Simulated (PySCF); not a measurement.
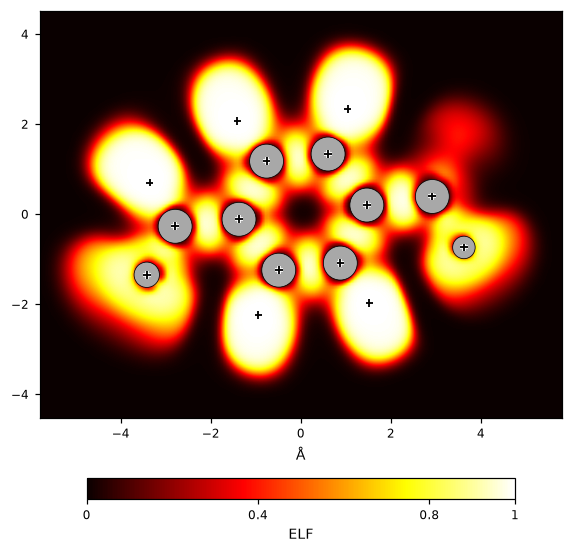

The electron localisation function on a plane through atoms (crosses mark nuclei in the plane; grey discs cover the cores).

Level of theory: PySCF, DFT single point, gas phase, functional wB97X.

Candidates:
A. H4Se2Sn2 (charge −1, doublet)
B. Cl3V (SMILES [Cl][V]([Cl])[Cl]) (triplet)
C. C8H5F3O (SMILES [O-][CH]c1ccc(C(F)(F)F)cc1) (charge −1, doublet)

Which system is this?

Answer. Candidate C: C8H5F3O on the plane of atoms C6, C5 and H15, which holds O, C, F and H. C–O (1.25 Å): the ELF peaks at about 0.85 between the atoms, as expected for a polar covalent bond. C–F (1.35 Å): the ELF peaks at about 0.85 between the atoms; a polar covalent bond.

Time and hardware: 3 timed runs behind this (inputs of 4 to 17 atoms) needed 27 to 82 s of wall time each, on one thread of various Arm Neoverse processors. The hosts were shared with other jobs, which can slow a run.
